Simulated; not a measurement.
# k-point convergence of GW for Ga2S3 (alpha (ferroelectric) quintuple layer)

Wanted: mesh convergence of the gap correction in Ga2S3 (alpha (ferroelectric) quintuple layer).

Method: G0W0 on PBE, plane waves, PAW; PAW set soft_1.

## Step 1: The starting structure

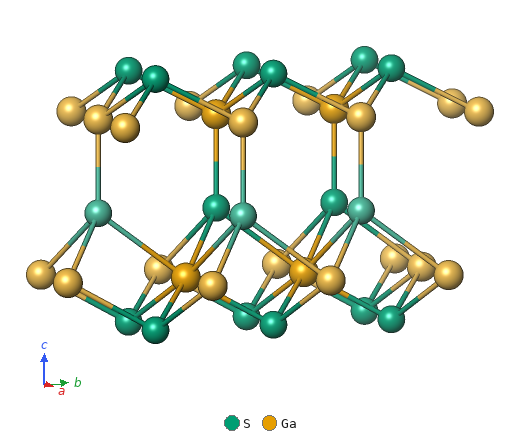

The cell as given, from the side, with the c axis up (sulfur teal, gallium orange). 1×2×1 cells are drawn. Some periodic images of atoms are drawn too.

The cell holds 5 atoms: 3 S and 2 Ga. Its edges and angles: a = 3.646 Å, b = 3.646 Å, c = 35.100 Å, α = 90.0°, β = 90.0°, γ = 120.0°. Vacuum lies along c.

The structure was relaxed with PBE. The runs that relaxed it are not among those shown. The Coulomb interaction is cut off across the vacuum.

## Step 2: The 3×3×1 mesh

G0W0 replaces the xc potential by the self-energy, built once from these orbitals. Only a window of levels is corrected, while the sums run over the empty bands that the input names. This step takes PAW set soft_1 files.

File input.yaml:

```yaml
crystal:
  lattice:
    - [3.6458057, 0.0, 0.0]
    - [-1.82290285, 3.1573603534, 0.0]
    - [0.0, 0.0, 35.1]
  atoms:
    - { symbol: S, position: [0.0, 0.0, 0.5847783428] }
    - { symbol: Ga, position: [0.3333333333, 0.6666666667, 0.5548184617] }
    - { symbol: S, position: [0.3333333333, 0.6666666667, 0.4916661319] }
    - { symbol: Ga, position: [0.6666666667, 0.3333333333, 0.4476090537] }
    - { symbol: S, position: [0.0, 0.0, 0.4152216572] }
  periodic: [true, true, false]
kpoints:
  mp_grid: { grid: [3, 3, 1] }
hamiltonian:
  xc: pbe
  pseudopotentials: { kind: paw, paw: { folder: soft_1 } }
scf:
  occupations: { method: fixed }
gw:
  n_empty_bands: 223
  ecut_chi: 39.0
  qp_bands: [v2, c2]
  qp_kpoints: band_edges
  screening: { model: contour_deformation }
```

Command:

```console
dft run input.yaml --threads 4 --pin off --max-ram 17510MiB --backend cpu --events-out ev --progress --plain --runs-dir out
```

Numbers of over 12 decimals in the logs are rounded to 6 here.

The program printed:

```text
Engine: dft, aarch64-unknown-linux-gnu
Pseudopotentials: kind: paw
Pseudopotential: S, paw, valence charge 6, recommended cutoff 420 eV (normal), soft_1/S.paw
Pseudopotential: Ga, paw, valence charge 13, recommended cutoff 420 eV (normal), soft_1/Ga.paw
Functional definition: PBE
  parameter kappa = 0.804
  parameter beta = 0.066725
  exchange = pbe_x(kappa = kappa, mu = beta*pi^2/3)
  correlation = pbe_c(beta = beta)
Crystal: 5 atoms, lattice volume = 404.040 Å³
Basis set: ecut = 420 eV, 7797 PW (Γ)
Bands: 27, of which v1, the nominal top of the filled ones, is band 22 counted from 1 (21 counted from 0)
Symmetry: 6 space group operations
Space group: P3m1 (ITA 156), of the structure as read, at distance tolerance 7.4e-5 Å
k-points: 3 of 9 (time reversal used)
Non-local potential: S, projectors of the file, l = 0: 2, l = 1: 2, l = 2: 1
Non-local potential: Ga, projectors of the file, l = 0: 2, l = 1: 2, l = 2: 3, l = 3: 1
PAW form: soft (Blöchl's): semilocal exchange-correlation on the pseudo side does not see the compensation charge
PAW one-centre angular grid: S, 110 points (default); XC on 64 Gauss nodes
PAW one-centre angular grid: Ga, 590 points (default); XC on 64 Gauss nodes
Initial density: superposition of atomic densities (neutral atoms: chi_scale 0, normalization atom)
Initial wavefunctions: pseudopotential atomic-orbital guess
Functional: x = pbe(κ = 0.804, μ = 0.219515), c = pbe(β = 0.066725)
SCF iter   1: F=—  HF=-10275.734823 eV  |F-HF|=—  |Δ(HF+E_count)|=         —  Δρ=2.59e-2  dr2=3.71e0  ethr=3.10e-3  ⟨swp⟩=7.3  Hψ=442  notcnv=0  defer=9
preconditioner: auto → Resta (q_TF=auto, 1.885 Å⁻¹)  ε∞=1.9  [insulator: Δε(μ)=2.763 eV  Ē_g=13.249 eV  n_scr=20 (ndim 8)  ℏωp=12.3 eV  f_vac=0.721  ε∞_Penn≈1.9  vacuum switching on, ρ_ref=1.3e-2 e/Å³]
SCF iter   2: F=—  HF=-10274.987083 eV  |F-HF|=—  |Δ(HF+E_count)|=   7.48e-1  Δρ=1.31e-2  dr2=2.42e0  ethr=3.10e-3  ⟨swp⟩=5.3  Hψ=254  notcnv=0  defer=8
SCF iter   3: F=—  HF=-10275.049573 eV  |F-HF|=—  |Δ(HF+E_count)|=   6.25e-2  Δρ=9.82e-3  dr2=2.47e0  ethr=3.10e-3  ⟨swp⟩=4.3  Hψ=155  notcnv=0  defer=9
SCF iter   4: F=—  HF=-10274.786216 eV  |F-HF|=—  |Δ(HF+E_count)|=   2.63e-1  Δρ=4.47e-3  dr2=4.39e-2  ethr=3.10e-3  ⟨swp⟩=3.7  Hψ=126  notcnv=0  defer=9
SCF iter   5: F=—  HF=-10274.796721 eV  |F-HF|=—  |Δ(HF+E_count)|=   1.05e-2  Δρ=1.18e-3  dr2=1.66e-2  ethr=9.97e-5  ⟨swp⟩=4.3  Hψ=181  notcnv=0  defer=9
SCF iter   6: F=—  HF=-10274.795308 eV  |F-HF|=—  |Δ(HF+E_count)|=   1.41e-3  Δρ=3.51e-4  dr2=1.09e-3  ethr=3.77e-5  ⟨swp⟩=4.0  Hψ=164  notcnv=0  defer=9
SCF iter   7: F=—  HF=-10274.795187 eV  |F-HF|=—  |Δ(HF+E_count)|=   1.21e-4  Δρ=1.28e-4  dr2=1.48e-4  ethr=2.48e-6  ⟨swp⟩=3.0  Hψ=146  notcnv=0  defer=9
SCF iter   8: F=—  HF=-10274.795194 eV  |F-HF|=—  |Δ(HF+E_count)|=   6.66e-6  Δρ=6.26e-5  dr2=2.43e-5  ethr=3.36e-7  ⟨swp⟩=3.3  Hψ=161  notcnv=0  defer=9
SCF iter   9: F=—  HF=-10274.795205 eV  |F-HF|=—  |Δ(HF+E_count)|=   1.09e-5  Δρ=2.37e-5  dr2=2.12e-6  ethr=5.53e-8  ⟨swp⟩=2.7  Hψ=159  notcnv=0  defer=9
SCF iter  10: F=—  HF=-10274.795206 eV  |F-HF|=—  |Δ(HF+E_count)|=   1.89e-6  Δρ=7.96e-6  dr2=3.73e-7  ethr=4.81e-9  ⟨swp⟩=3.0  Hψ=187  notcnv=0  defer=9
SCF iter  11: F=-10274.795206 eV  HF=-10274.795207 eV  |F-HF|=3.31e-8  |Δ(HF+E_count)|=   1.29e-7  Δρ=2.24e-6  dr2=4.23e-8  ethr=2.27e-10  ⟨swp⟩=18.3  Hψ=539  notcnv=0
SCF 1 converged in 11 iterations: F = -10274.795206 eV  dr2 = 4.23e-8
[...]
NSCF: frozen V_eff on 3 k-points
G₀W₀ screening: q 1/3
[... further progress lines ...]
NSCF: frozen V_eff on 1 k-points
SCF converged after 11 iterations
Free energy (F): -10274.795206 eV
Harris-Foulkes:  -10274.795207 eV  (|F-HF|=3.31e-8)
Internal energy: -10274.795206 eV  (E = F + TS)
E sigma→0 (E₀):  -10274.795206 eV
Fermi energy:    -6.188319 eV
--- Per-component energies (eV) ---
  E_band       = -681.945955
  E_kinetic    = 539.840353
  E_local      = -98901.803945  (includes V_loc(G=0)·N_el)
  E_nonlocal   = -78.262529
  E_hartree    = 49485.332691
  E_xc         = -391.182577
  E_vxc        = -357.346710  (∫ρ·V_xc dr)
  E_paw        = -5815.514246  (= ΣΔE_a)
  E_vpaw       = -855.013755  (= ΣTr[D̂ρ^β])
  E_aug_tail   = -0.000423  (compensation charges beyond the density's cutoff)
  E_ewald      = 44886.795469
  E_smearing   = -0.000000  (= −TS)
  E_closure    = -0.000000  (closes the sum)
  Σ components = -10274.795206   (vs F -10274.795206, Δ=0.00e0)
--- Band table (eV) ---
  k-point 0: bands = [... 18 lower, -6.3843, -6.3843, -6.2424, -6.2424, -4.4086, -3.1650, -1.6006 (-1.6006°), -1.0892, ... 1 higher]
  k-point 1: bands = [... 18 lower, -7.9105, -7.8158, -6.8826, -6.1883, -3.9311, -3.3613, -2.2487, -0.6178, ... 1 higher]
  k-point 2: bands = [... 18 lower, -8.6939, -8.3761, -7.9020, -6.4033, -3.4864, -2.7597, -1.2997, -0.3192, ... 1 higher]
  ° read free of the cell's end (the report's vacuum.weakly_bound_levels)
--- G₀W₀: contour deformation, 6 samples at zero and on the imaginary axis and 1 off it, 9 q-points, 223 empty bands' worth ---
  eigenvalues of the whole cell's RPA ε∞ on this k-mesh (on a slab, of 1 + 4πα/V) = 1.2082, 3.6267, 3.6267; static W/v taken at q = 0 is 0.433087
  bands read: the sum over 245 bands ends inside a degenerate multiplet in 1 slot, whose members it reads at an even weight; the widest, k=0: bands 245 to 246 (counted from 1) at 1/2 each
  gw.qp_kpoints: band_edges: 3 of 3 stored k-points solved, in 1 pass; an edge of the gap read off the rows below is read off those points alone
    ik  band        ε_KS         Σx   Σc(E_QP)       V_xc       Z   E_QP_lin       E_QP  E_QP is
     0    21     -6.2424   -18.9575     2.7782   -15.9650  0.7335    -6.4579    -6.4567  root
     0    22     -6.2424   -18.9575     2.7782   -15.9650  0.7335    -6.4579    -6.4567  root
     0    23     -4.4086   -10.0059    -3.4805   -14.2986  0.7644    -3.5800    -3.5964  root
     0    24     -3.1650    -9.9933    -3.8032   -14.7410  0.7582    -2.1942    -2.2205  root
     1    21     -6.8826   -17.5175     2.6721   -14.6638  0.7151    -7.0653    -7.0642  root
     1    22     -6.1883   -18.8001     2.6815   -15.9255  0.7332    -6.3823    -6.3814  root
     1    23     -3.9311    -9.3091    -3.3857   -13.4808  0.7629    -3.1300    -3.1451  root
     1    24     -3.3613    -9.3486    -3.6745   -13.9134  0.7582    -2.4475    -2.4710  root
     2    21     -7.9020   -18.0104     2.6578   -15.1637  0.7040    -8.0881    -8.0909  root
     2    22     -6.4033   -17.8134     2.6792   -14.9366  0.7224    -6.6020    -6.6009  root
     2    23     -3.4864    -9.0000    -3.3223   -13.0060  0.7630    -2.7913    -2.8027  root
     2    24     -2.7597   -10.3432    -3.6156   -14.9361  0.7533    -1.7535    -1.7823  root
```

Run time: 23 s. Hardware: 4 threads of Arm Neoverse V2, shared host; peak memory 1.7 GiB.

The column dr2 measures how far the density is from self-consistency, as an energy; F and HF (Harris–Foulkes) agree once it is small.

Numbers from this step:

* bands summed: 245
* plane waves in the screening matrix: 197
* q-points in the mesh: 9
* G0W0 gap on the mesh: 2.785 eV
* k of the valence top: 0, 0.3333, 0
* k of the conduction bottom: 0, 0, 0
* starting gap on the mesh: 1.780 eV
* Z at the valence top: 0.7332
* Z at the conduction bottom: 0.7644
* least direct G0W0 gap on the computed points: 2.860 eV

The gap on the mesh goes from 1.78 eV to 2.78 eV, a correction of +1.01 eV. Between the two edge states, bare exchange in place of the xc potential would open the gap by 7.17 eV, and correlation takes back 6.16 eV.

## Step 3: The 6×6×1 mesh

A second mesh at equal bands and cutoff isolates the sampling error.

Edit input.yaml of step 2 so:

```diff
@@ -13,3 +13,3 @@
 kpoints:
-  mp_grid: { grid: [3, 3, 1] }
+  mp_grid: { grid: [6, 6, 1] }
 hamiltonian:
```

The program printed:

```text
[...]
Crystal: 5 atoms, lattice volume = 404.040 Å³
Basis set: ecut = 420 eV, 7797 PW (Γ)
Bands: 27, of which v1, the nominal top of the filled ones, is band 22 counted from 1 (21 counted from 0)
[... 1 set-up line as in the run before ...]
[...]
k-points: 7 of 36 (time reversal used)
[...]
SCF iter   1: F=—  HF=-10276.096191 eV  |F-HF|=—  |Δ(HF+E_count)|=         —  Δρ=2.50e-2  dr2=3.43e0  ethr=3.10e-3  ⟨swp⟩=7.6  Hψ=1009  notcnv=0  defer=21
[...]
SCF iter  11: F=-10275.242010 eV  HF=-10275.242010 eV  |F-HF|=1.47e-8  |Δ(HF+E_count)|=   3.15e-7  Δρ=2.53e-6  dr2=2.79e-8  ethr=2.27e-10  ⟨swp⟩=18.3  Hψ=1403  notcnv=0
SCF 1 converged in 11 iterations: F = -10275.242010 eV  dr2 = 2.79e-8
[...]
NSCF: frozen V_eff on 7 k-points
G₀W₀ screening: q 1/7
[... further progress lines ...]
SCF converged after 11 iterations
Free energy (F): -10275.242010 eV
[...]
0    21     -6.3179   -18.7194     2.3973   -15.9870  0.7484    -6.6555    -6.6530  root
     0    22     -6.3179   -18.7194     2.3973   -15.9870  0.7484    -6.6555    -6.6530  root
     0    23     -4.4748   -10.2274    -3.0636   -14.3196  0.7841    -3.4258    -3.4462  root
     0    24     -3.2068   -10.3623    -3.3149   -14.7603  0.7810    -2.0969    -2.1236  root
     1    21     -6.8270   -17.7457     2.5571   -14.7759  0.7356    -7.2443    -7.2396  root
     1    22     -6.1205   -18.6816     2.3184   -16.0609  0.7496    -6.4246    -6.4228  root
     1    23     -3.5699   -10.6201    -3.2521   -15.0360  0.7725    -2.3734    -2.4060  root
     1    24     -2.7255    -9.9722    -3.4453   -14.5237  0.7686    -1.5859    -1.6193  root
[...]
6    21     -7.9701   -18.1620     2.5603   -15.1752  0.7272    -8.4029    -8.3967  root
     6    22     -6.4650   -17.9201     2.5664   -14.9534  0.7345    -6.8694    -6.8652  root
     6    23     -3.5366    -8.9272    -3.1664   -13.0043  0.7757    -2.6083    -2.6259  root
     6    24     -2.8323   -10.2003    -3.5323   -14.9613  0.7648    -1.5579    -1.6036  root
[key lines of the parts left out:]
Fermi energy:    -6.120511 eV
```

Elapsed: 79 s, on 4 threads; peak memory 2.3 GiB; 5.1 min of CPU time.

Numbers from this step:

```
bands summed                                 : 245
plane waves in the screening matrix          : 197
q-points in the mesh                         : 36
G0W0 gap on the mesh                         : 2.977 eV
k of the valence top                         : 0, 0.1667, 0
k of the conduction bottom                   : 0, 0, 0
starting gap on the mesh                     : 1.646 eV
Z at the valence top                         : 0.7496
Z at the conduction bottom                   : 0.7841
least direct G0W0 gap on the computed points : 3.207 eV
```

Against the run with 3×3×1 mesh, 223 empty bands, screening to 39 eV, PAW set soft_1 files, the gap moves by +0.19 eV, while the start moved by −0.13 eV. A band edge is found at another k point on this mesh.

## Step 4: The 9×9×1 mesh

Edit input.yaml of step 3 so:

```diff
@@ -13,3 +13,3 @@
 kpoints:
-  mp_grid: { grid: [6, 6, 1] }
+  mp_grid: { grid: [9, 9, 1] }
 hamiltonian:
```

The program printed:

```text
[...]
Crystal: 5 atoms, lattice volume = 404.040 Å³
Basis set: ecut = 420 eV, 7797 PW (Γ)
Bands: 27, of which v1, the nominal top of the filled ones, is band 22 counted from 1 (21 counted from 0)
[... 1 set-up line as in the run before ...]
[...]
k-points: 12 of 81 (time reversal used)
[...]
1    24     -2.7657   -10.6727    -3.3363   -15.1665  0.7733    -1.5748    -1.6082  root
[...]
11    21     -7.9732   -18.1748     2.5497   -15.1759  0.7296    -8.4291    -8.4224  root
    11    22     -6.4679   -17.9276     2.5537   -14.9543  0.7365    -6.8920    -6.8876  root
    11    23     -3.5388    -8.9223    -3.1469   -13.0048  0.7782    -2.5859    -2.6032  root
    11    24     -2.8350   -10.1866    -3.5194   -14.9621  0.7668    -1.5328    -1.5789  root
[key lines of the parts left out:]
SCF converged after 11 iterations
Free energy (F): -10275.249717 eV
Fermi energy:    -6.142354 eV
```

Run time: 4.2 min. Hardware: 4 threads; peak memory 2.3 GiB.

Numbers from this step:

```
bands summed                                 : 245
plane waves in the screening matrix          : 197
G0W0 gap on the mesh                         : 3.025 eV
k of the valence top                         : 0, 0.1111, 0
k of the conduction bottom                   : 0, 0, 0
starting gap on the mesh                     : 1.665 eV
least direct G0W0 gap on the computed points : 3.240 eV
```

Against the run with 6×6×1 mesh, 223 empty bands, screening to 39 eV, PAW set soft_1 files, the gap moves by +0.05 eV. A band edge is found at another k point on this mesh.

## Step 5: The meshes together

Times are wall times on 4 threads of Arm Neoverse V2, shared host, good to a factor of about two.

```csv
mesh,points,irreducible,start (eV),G0W0 (eV),shift (eV),mean of 1 + 4πα/V (set by the cell height),time
3×3×1,9,3,1.780,2.785,+1.005,2.82,23 s
6×6×1,36,7,1.646,2.977,+1.331,2.16,79 s
9×9×1,81,12,1.665,3.025,+1.359,2.10,4.2 min
```

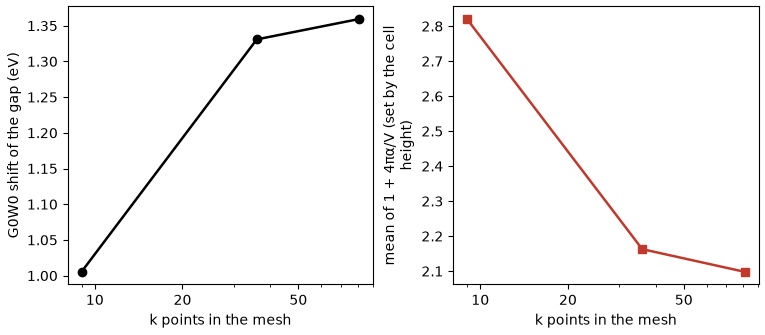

Shift and screening against the mesh.

## Step 6: Summary of results

| Item | Value |
| --- | --- |
| 3×3×1 | 2.785 eV (shift +1.005) |
| 6×6×1 | 2.977 eV (shift +1.331) |
| 9×9×1 | 3.025 eV (shift +1.359) |
| settings | PBE start, 223 empty bands, 39 eV |

The shift is +1.01 eV on 3×3×1 and +1.36 eV on 9×9×1. On 9×9×1 the edges lie at (0.000, 0.111, 0.000) and Γ, on 6×6×1 at (0.000, 0.167, 0.000) and Γ, so these two shifts belong to different pairs of states. The mean of 1 + 4πα/V (set by the cell height) ranges from 2.10 to 2.82 and ends at 2.10; the coarsest mesh overstates it. The starting gap changes too, by 0.13 eV, since the meshes hold different points and converge the density differently. From 9 to 81 points the time grows 11-fold. Bands and cutoff are modest here, so the values stand off the basis limit. Mesh or cutoff lie under what a gap needs, so these runs test behaviour and cost; their gaps are not to be quoted. The mesh in the plane is coarse for a sheet; gap and any exciton binding can still move on denser ones. The many-body steps are scalar-relativistic: spin-orbit coupling is not in them.

[Paths, hosts, dates, memory and timing lines, banners, echoed tables and standing remarks are left out of the program output.]

[Logs are printed without paths, hosts, clocks, repeated set-up lines and the standing remarks that a program may print on its own settings, such as how far it seeks lower states.]

[Runs of the session that timed out or met a known fault of the program may be left out.]

[Cells called generated may have been cut or substituted from an entry of the Crystallography Open Database or the Materials Project.]

[Hosts, paths, dates, database ids (printed as entryN), source tags and the programs' standing remarks are cut or masked in the printed files.]
